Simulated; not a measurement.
# Calculations on SiNH2O

## 1. Relaxation

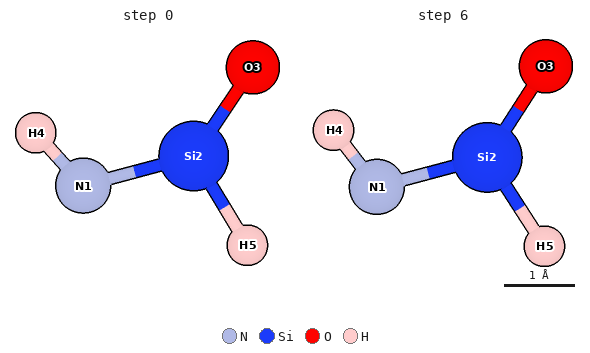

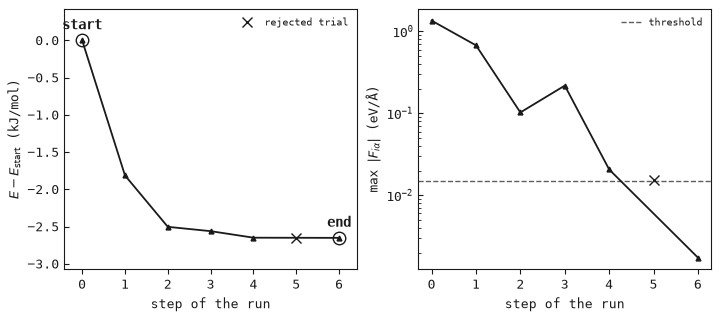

First and last geometry of a relaxation of SiNH$_{2}$O (charge −1), with the history of the run. The picture is a ball-and-stick view, seen face on.

The run was meant to prepare an end point of a later path (torsion) calculation, from a guessed geometry; whether the relaxed structure still is that end point isn't judged here.

These are results of RKS r2SCANh/def2-SVP, not measurements.

Input file:
```yaml
crystal:
  periodic: [false, false, false]
  atoms:
    - { symbol: "N", position_ang: [-0.68868, -0.99441, -0.02762] }
    - { symbol: Si, position_ang: [0.34117, 0.28162, 0.06266] }
    - { symbol: O, position_ang: [0.35821, 1.78128, -0.27957] }
    - { symbol: H, position_ang: [-1.61275, -0.80812, -0.41725] }
    - { symbol: H, position_ang: [1.60205, -0.26037, 0.66177] }
total_charge: -1
basis:
  gaussian: { orbitals: def2-SVP }
hamiltonian:
  xc: r2scanh
relax:
  f_tol: 0.015
  max_steps: 40
output:
  orbitals: {}
```

Run as
```bash
dft run input.yaml --threads 1 --pin off --max-ram 2048MiB --backend cpu --events-out ev --progress --plain --runs-dir out
```

> Did the run converge, and what did it change?

It converged. The atom that moves furthest after the best rigid fit is H4 (0.054 Å). Largest moves by element: H 0.054 Å, O 0.033 Å, Si 0.029 Å, N 0.027 Å. Among the contacts that change: Si2–O3 1.538 → 1.564 Å, Si2–H5 1.497 → 1.519 Å, N1–H4 1.020 → 1.025 Å. Bond angles that change, for instance: Si2–N1–H4 116.6° → 112.1°. After 5 accepted moves (6 points after the start) the energy has fallen by 2.65 kJ/mol. The largest force component goes from 1.4 to 0.0017 eV/Å. The line search rejected the trial step at point 5 of the run, counted from 0. Cost: 13 s on 1 thread of Arm Neoverse V2 (shared host), peak memory 0.14 GiB.

Limits of the set-up: the basis has no diffuse functions, which an anion needs.

## 2. Relaxation

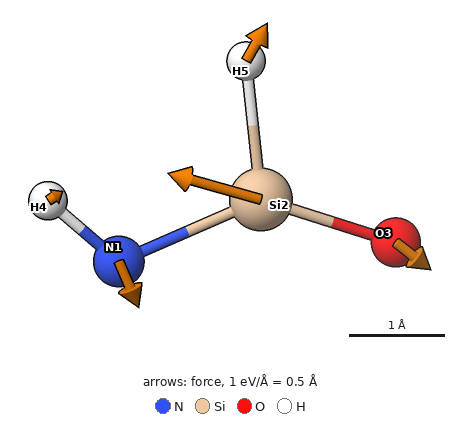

Starting geometry of SiNH2O (charge −1) with the computed forces as orange arrows. The picture is a ball-and-stick view, seen at a tilt.

The run was meant to prepare an end point of a later path (torsion) calculation, from a guessed geometry; whether the relaxed structure still is that end point isn't judged here.

Method: RKS r2SCANh/def2-SVP.

Input file:
```yaml
crystal:
  periodic: [false, false, false]
  atoms:
    - { symbol: "N", position_ang: [-0.68868, -0.99441, -0.02762] }
    - { symbol: Si, position_ang: [0.34117, 0.28162, 0.06266] }
    - { symbol: O, position_ang: [1.77537, 0.5801, 0.53211] }
    - { symbol: H, position_ang: [-1.61275, -0.80812, -0.41725] }
    - { symbol: H, position_ang: [-0.4149, 1.4491, -0.4922] }
total_charge: -1
basis:
  gaussian: { orbitals: def2-SVP }
hamiltonian:
  xc: r2scanh
relax:
  f_tol: 0.015
  max_steps: 40
```

Run as
```bash
dft run input.yaml --threads 1 --pin off --max-ram 2048MiB --backend cpu --events-out ev --progress --plain --runs-dir out
```

Is this structure relaxed? If not, where do the atoms go?

Answer. It isn't relaxed: the largest force vector, on Si2, is 2.12 eV/Å. The final displacements follow the starting forces only in part (cosine between the two patterns 0.61). Over 5 accepted moves (6 points after the start) the energy falls by 3.51 kcal/mol. The largest force component goes from 2 to 0.0064 eV/Å. The line search rejected the trial step at point 3 of the run, counted from 0. The largest move after the best rigid fit is that of H5, 0.12 Å. Largest moves by element: H 0.12 Å, N 0.08 Å, Si 0.07 Å, O 0.06 Å. Near-neighbour distances that change, for instance: Si2–H5 1.498 → 1.539 Å, Si2–O3 1.538 → 1.559 Å, N1–H4 1.020 → 1.025 Å. Bond angles that change, for instance: N1–Si2–H5 105.6° → 115.2°, Si2–N1–H4 116.6° → 108.9°, N1–Si2–O3 138.8° → 131.7°.

Limits of the set-up: the basis has no diffuse functions, which an anion needs.

## 3. Path

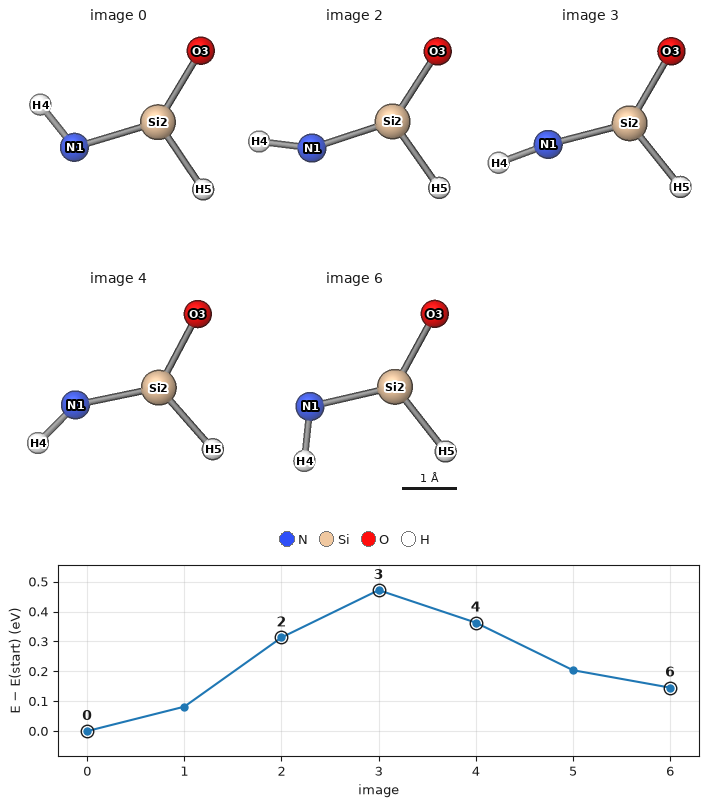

A search for the minimum-energy path of SiNH2O (charge −1) by the nudged elastic band. Images are numbered from 0 (start) to 6 (end). The picture is a ball-and-stick view, seen face on.

Method: RKS r2SCANh/def2-SVP. Run with 5 movable images; climbing image; force threshold 0.05 eV/Å; iteration limit 60; starting path by image-dependent pair potential.

What happens along the path, and what is the barrier?

The energy climbs by 0.47 eV to image 3 and then falls by 0.33 eV, so the end point sits at +0.15 eV. The motion is an in-plane inversion: the angle Si2–N1–H4 opens from 112° to 174° on the way and closes on the other side (109° at the end). No bond forms or breaks between the ends. Among the angles between lasting bonds that change up to the highest image: Si2–N1–H4 112.1° → 174.3°, N1–Si2–H5 107.4° → 114.3°. The band converged in 7 iterations, with a climbing image at the top.

Limits of the set-up: the basis has no diffuse functions, which an anion needs.
